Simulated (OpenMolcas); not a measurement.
**A workflow on BH2Cl− (SMILES [BH2-]Cl)**

Wanted: a single-point energy (UHF/STO-3G), then a single-point energy (CASSCF(3,3)/STO-3G), then the energy (CASPT2(3,3)/STO-3G), then a single-point energy (SC-NEVPT2(3,3)/STO-3G), then a single-point energy (MRCI(3,3)/STO-3G) of BH2Cl−. 

The results are computed with OpenMolcas 26.06.

### 1 The molecule

BH2Cl−: 4 atoms, total charge -1, spin state doublet. SMILES: `[BH2-]Cl`. The B1–H4 distance was set to 1.818 Å, away from the relaxed value. At this shape a bond of the SMILES string is far longer than usual.

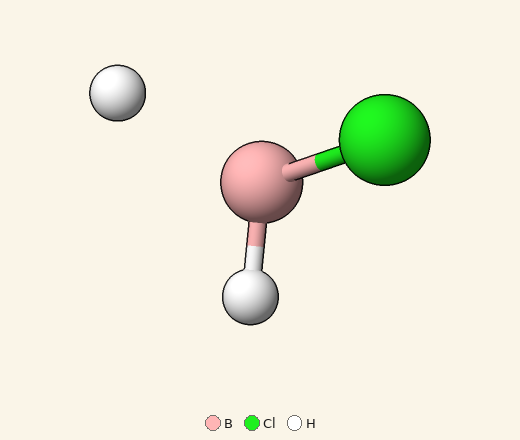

The structure, seen from a chosen angle (boron pink, chlorine green, hydrogen white).

### 2 A single-point energy at UHF/STO-3G (run 1)

File struct.xyz:

```xyz
4

B      0.067621    -0.733734    -0.099848
Cl     1.530521    -0.477054     1.122172
H     -0.823609    -1.291964     0.502052
H     -0.353460     0.884500    -0.812110
```

File step1.inp:

```
* BClH2 Hartree-Fock

&GATEWAY
 BasLib=$CurrDir
 Coord=struct.xyz
 Basis=STO-3G
 Group=NoSym

&SEWARD

&SCF
 UHF
 Charge=-1
 Spin=2
 Scramble=0.25
 PrOrbitals=1 1
```

The basis set STO-3G is read from a file made from the Basis Set Exchange's data (not shown).

On the command line:

```
$ export MOLCAS_MEM=1860
$ pymolcas step1.inp > step1.log
```

The program printed:

```text
--- Start Module: gateway ---
[...]
--- Stop Module: gateway /rc=_RC_ALL_IS_WELL_ ---
--- Start Module: seward ---
[...]
      Basis functions           16
--- Stop Module: seward /rc=_RC_ALL_IS_WELL_ ---
--- Start Module: scf ---
[...]
       Convergence after  30 Iterations
[...]
::    Total SCF energy                               -479.8788305219
[...]
      Total spin, S                                     0.5469422726
[...]
      Total electronic charge=   25.000000
      Total            charge=   -1.000000
[...]
      Dipole Moment (debye):
      Origin of the operator (angstrom)=    1.1059   -0.5245    0.7882
                   X=  2.6315E+00               Y= -1.2040E+00               Z=  2.0728E+00           Total=  3.5596E+00
      Center of Charge (angstrom)
[...]
--- Stop Module: scf /rc=_RC_ALL_IS_WELL_ ---
[...]
```

Run time: 1.6 s. Hardware: 1 thread of Intel Xeon 6975P-C (Granite Rapids), shared host; peak memory 0.37 GiB.

### 3 The energy at CASSCF(3,3)/STO-3G (run 2)

struct.xyz is that of step 2.

File step2.input:

```
* BClH2 CASSCF

&GATEWAY
 BasLib = $CurrDir
 Coord = struct.xyz
 Basis = STO-3G
 Group = NoSym

&SEWARD

&RASSCF
 FileOrb = $CurrDir/step1.UnaOrb
 Spin = 2
 Nactel = 3 0 0
 Inactive = 11
 Ras2 = 3
 OrbListing = Nothing
```

The basis set STO-3G is read from a file made from the Basis Set Exchange's data (not shown).

On the command line:

```
$ export MOLCAS_MEM=1860
$ pymolcas step2.input > step2.log
```

The program printed:

```text
--- Start Module: gateway ---
[...]
--- Stop Module: gateway /rc=_RC_ALL_IS_WELL_ ---
--- Start Module: seward ---
[...]
      Basis functions           16
--- Stop Module: seward /rc=_RC_ALL_IS_WELL_ ---
--- Start Module: rasscf ---
[...]
      Number of active orbitals                  3
[...]
      Spin quantum number                      0.5
[...]
      Active orbitals                            3
[...]
      Number of CSFs                             8
[...]
      Number of root(s) required                 1
[...]
      Convergence after  8 iterations
[...]
      printout of CI-coefficients larger than  0.05 for root  1
      energy=    -479.914650
      conf/sym  111     Coeff  Weight
             1  2u0   0.97453 0.94971
             4  udu   0.05012 0.00251
             5  02u   0.06183 0.00382
             7  u02  -0.05310 0.00282
             8  0u2   0.20041 0.04017
      Natural orbitals and occupation numbers for root  1
      sym 1:   1.905808   1.000966   0.093226
      ************************************************************************************************************************
      *                                                    Final results                                                     *
[...]
::    RASSCF root number  1 Total energy:   -479.91464976
[...]
      Total electronic charge=   25.000000
      Total            charge=   -1.000000
[...]
      Dipole Moment (debye):
      Origin of the operator (angstrom)=    1.1059   -0.5245    0.7882
                   X=  2.4365E+00               Y= -7.2546E-01               Z=  1.8318E+00           Total=  3.1334E+00
      Center of Charge (angstrom)
[...]
--- Stop Module: rasscf /rc=_RC_ALL_IS_WELL_ ---
[...]
```

Wall time 1.3 s (1 thread of Intel Xeon 6975P-C (Granite Rapids), shared host); peak memory 0.37 GiB.

### 4 The energy at CASPT2(3,3)/STO-3G (run 3)

struct.xyz is that of step 3.

File step3.inp:

```
&GATEWAY
 BasLib = $CurrDir
 Coord = struct.xyz
 Basis = STO-3G
 Group = NoSym

&SEWARD

&RASSCF
 FileOrb = $CurrDir/step2.RasOrb
 Spin = 2
 Nactel = 3 0 0
 Inactive = 11
 Ras2 = 3
 OrbListing = Nothing

&CASPT2
 Imaginary = 0.1
 Frozen = 6
```

The basis set STO-3G is read from a file made from the Basis Set Exchange's data (not shown).

On the command line:

```
$ export MOLCAS_MEM=1860
$ pymolcas step3.inp > step3.log
```

The program printed:

```text
--- Start Module: gateway ---
[...]
--- Stop Module: gateway /rc=_RC_ALL_IS_WELL_ ---
[...]
      Basis functions           16
[...]
--- Start Module: rasscf ---
[...]
      Number of active orbitals                  3
[...]
      Spin quantum number                      0.5
[...]
      Active orbitals                            3
[...]
      Number of CSFs                             8
[...]
      Number of root(s) required                 1
[...]
      Convergence after  4 iterations
[...]
      printout of CI-coefficients larger than  0.05 for root  1
      energy=    -479.914650
      conf/sym  111     Coeff  Weight
             1  2u0   0.97453 0.94971
             4  udu   0.05012 0.00251
             5  02u   0.06183 0.00382
             7  u02  -0.05310 0.00282
             8  0u2   0.20041 0.04017
      Natural orbitals and occupation numbers for root  1
      sym 1:   1.905808   1.000966   0.093226
      ************************************************************************************************************************
      *                                                    Final results                                                     *
[...]
::    RASSCF root number  1 Total energy:   -479.91464976
[...]
      Total electronic charge=   25.000000
      Total            charge=   -1.000000
[...]
      Dipole Moment (debye):
      Origin of the operator (angstrom)=    1.1059   -0.5245    0.7882
                   X=  2.4365E+00               Y= -7.2547E-01               Z=  1.8317E+00           Total=  3.1334E+00
      Center of Charge (angstrom)
[...]
--- Stop Module: rasscf /rc=_RC_ALL_IS_WELL_ ---
--- Start Module: caspt2 ---
[...]
 ###    WARNING: User changed nr of frozen orbitals.                         ###
 ###############################################################################
[...]
      E2 (Variational):          -0.0235689641
      Total energy:            -479.9382187212
[...]
      Reference weight:           0.98862
[...]
::    CASPT2 Root  1     Total energy:   -479.93821872
[...]
--- Stop Module: caspt2 /rc=_RC_ALL_IS_WELL_ ---
[...]
```

It took 1.6 s on 1 thread of Intel Xeon 6975P-C (Granite Rapids), shared host; peak memory 0.37 GiB.

### 5 A single-point energy at SC-NEVPT2(3,3)/STO-3G (run 4)

struct.xyz is that of step 4.

File step4.input:

```
* BClH2 NEVPT2
>>> EXPORT MOLCAS_PRINT=2

&GATEWAY
  BasLib=$CurrDir
  Coord=struct.xyz
  Basis=STO-3G
  Group=NoSym

&SEWARD

&RASSCF
  FileOrb=$CurrDir/step2.RasOrb
  Spin=2
  Nactel=3 0 0
  Inactive=11
  Ras2=3
  OrbListing=Nothing

&CASPT2
  SC-NEVPT2
  Frozen=6
```

The basis set STO-3G is read from a file made from the Basis Set Exchange's data (not shown).

On the command line:

```
$ export MOLCAS_MEM=1860
$ pymolcas step4.input > step4.log
```

The program printed:

```text
--- Start Module: gateway ---
[...]
--- Stop Module: gateway /rc=_RC_ALL_IS_WELL_ ---
[...]
      Basis functions           16
[...]
--- Start Module: rasscf ---
[...]
      Number of active orbitals                  3
[...]
      Spin quantum number                      0.5
[...]
      Active orbitals                            3
[...]
      Number of CSFs                             8
[...]
      Number of root(s) required                 1
[...]
      Convergence after  4 iterations
[...]
      printout of CI-coefficients larger than  0.05 for root  1
      energy=    -479.914650
      conf/sym  111     Coeff  Weight
             1  2u0   0.97453 0.94971
             4  udu   0.05012 0.00251
             5  02u   0.06183 0.00382
             7  u02  -0.05310 0.00282
             8  0u2   0.20041 0.04017
      Natural orbitals and occupation numbers for root  1
      sym 1:   1.905808   1.000966   0.093226
      ************************************************************************************************************************
      *                                                    Final results                                                     *
[...]
::    RASSCF root number  1 Total energy:   -479.91464976
[...]
      Total electronic charge=   25.000000
      Total            charge=   -1.000000
[...]
      Dipole Moment (debye):
      Origin of the operator (angstrom)=    1.1059   -0.5245    0.7882
                   X=  2.4365E+00               Y= -7.2547E-01               Z=  1.8317E+00           Total=  3.1334E+00
      Center of Charge (angstrom)
[...]
--- Stop Module: rasscf /rc=_RC_ALL_IS_WELL_ ---
--- Start Module: caspt2 ---
[...]
 ###    WARNING: User changed nr of frozen orbitals.                         ###
 ###############################################################################
[...]
      E2 (Variational):          -0.0237002605
[...]
      E2 (Variational):          -0.0236072656
      Total energy:            -479.9382570228
[...]
      Reference weight:           0.98843
[...]
::    SC-NEVPT2 Root  1     Total energy:   -479.93825702
[...]
--- Stop Module: caspt2 /rc=_RC_ALL_IS_WELL_ ---
[...]
```

It took 1.5 s on 1 thread of Intel Xeon 6975P-C (Granite Rapids), shared host; peak memory 0.36 GiB.

### 6 A single-point energy at MRCI(3,3)/STO-3G (run 5)

struct.xyz is that of step 5.

File step5.input:

```
* BClH2 MRCI

&GATEWAY
  BASLIB=$CurrDir
  COORD=struct.xyz
  BASIS=STO-3G
  GROUP=NoSym

&SEWARD

&RASSCF
  FILEORB=$CurrDir/step2.RasOrb
  SPIN=2
  NACTEL=3 0 0
  INACTIVE=11
  RAS2=3
  ORBLISTING=Nothing

&MOTRA
  LUMORB
  FROZEN=6

&GUGA
  ELECTRONS=13
  SPIN=2
  INACTIVE=5
  ACTIVE=3
  CIALL=1

&MRCI
  SDCI
```

The basis set STO-3G is read from a file made from the Basis Set Exchange's data (not shown).

On the command line:

```
$ export MOLCAS_MEM=1860
$ pymolcas step5.input > step5.log
```

The program printed:

```text
--- Start Module: gateway ---
[...]
--- Stop Module: gateway /rc=_RC_ALL_IS_WELL_ ---
[...]
      Basis functions           16
[...]
      Number of active orbitals                  3
[...]
      Spin quantum number                      0.5
[...]
      Active orbitals                            3
[...]
      Number of CSFs                             8
[...]
      Number of root(s) required                 1
[...]
      Convergence after  4 iterations
[...]
      printout of CI-coefficients larger than  0.05 for root  1
      energy=    -479.914650
      conf/sym  111     Coeff  Weight
             1  2u0   0.97453 0.94971
             4  udu   0.05012 0.00251
             5  02u   0.06183 0.00382
             7  u02  -0.05310 0.00282
             8  0u2   0.20041 0.04017
      Natural orbitals and occupation numbers for root  1
      sym 1:   1.905808   1.000966   0.093226
      ************************************************************************************************************************
      *                                                    Final results                                                     *
[...]
::    RASSCF root number  1 Total energy:   -479.91464976
[...]
      Dipole Moment (debye):
      Origin of the operator (angstrom)=    1.1059   -0.5245    0.7882
                   X=  2.4365E+00               Y= -7.2547E-01               Z=  1.8317E+00           Total=  3.1334E+00
      Center of Charge (angstrom)
[...]
      *** WARNING: Default frozen orbitals is overwritten by user input.
      *** Default values:   6
[...]
--- Start Module: guga ---
[...]
--- Stop Module: guga /rc=_RC_ALL_IS_WELL_ ---
--- Start Module: mrci ---
[...]
       (But an ACPF correction will be computed)
       USE THE DEFAULT ACPF G-VALUE GFAC=  0.15384615384615385
[...]
                      CI ENERGY:  -479.94788717
[...]
                ACPF CORRECTION:    -0.00070389
[...]
      Total electronic charge=   25.000000
      Total            charge=   -1.000000
[...]
     ACPF CORRECTION:     -0.00070389
[...]
  CI State   1     Total energy:   -479.94788717     QDav:     -0.00083508     QACPF:     -0.00070389
[...]
--- Stop Module: mrci /rc=_RC_ALL_IS_WELL_ ---
[...]
```

Run time: 1.5 s. Hardware: 1 thread of Intel Xeon 6975P-C (Granite Rapids), shared host; peak memory 0.37 GiB.

### 7 Summary of results

| quantity | value |
| --- | --- |
| run 1, UHF/STO-3G: total energy | -479.87883 Eh |
| run 1, UHF/STO-3G: HOMO energy (highest over α and β) | 1.28 eV |
| run 1, UHF/STO-3G: LUMO energy (lowest over α and β) | 16.42 eV |
| run 1, UHF/STO-3G: ⟨S²⟩ | 0.846 |
| run 2, CASSCF(3,3)/STO-3G: total energy | -479.91465 Eh |
| run 3, CASPT2(3,3)/STO-3G: total energy | -479.93822 Eh |
| run 4, SC-NEVPT2(3,3)/STO-3G: total energy | -479.93826 Eh |
| run 5, MRCI(3,3)/STO-3G: total energy | -479.94789 Eh |

In words: The HOMO (run 1, UHF/STO-3G) lies at positive energy, 1.28 eV: the electron is unbound at this level or held by a compact basis; values depend on the basis. Mulliken charges (run 2, CASSCF(3,3)/STO-3G) run from -0.54 on Cl2 to -0.04 on B1. Mulliken charges (run 4, SC-NEVPT2(3,3)/STO-3G) of the CASSCF density run from -0.54 on Cl2 to -0.04 on B1. Mulliken charges (run 5, MRCI(3,3)/STO-3G) of the CASSCF density run from -0.54 on Cl2 to -0.04 on B1.
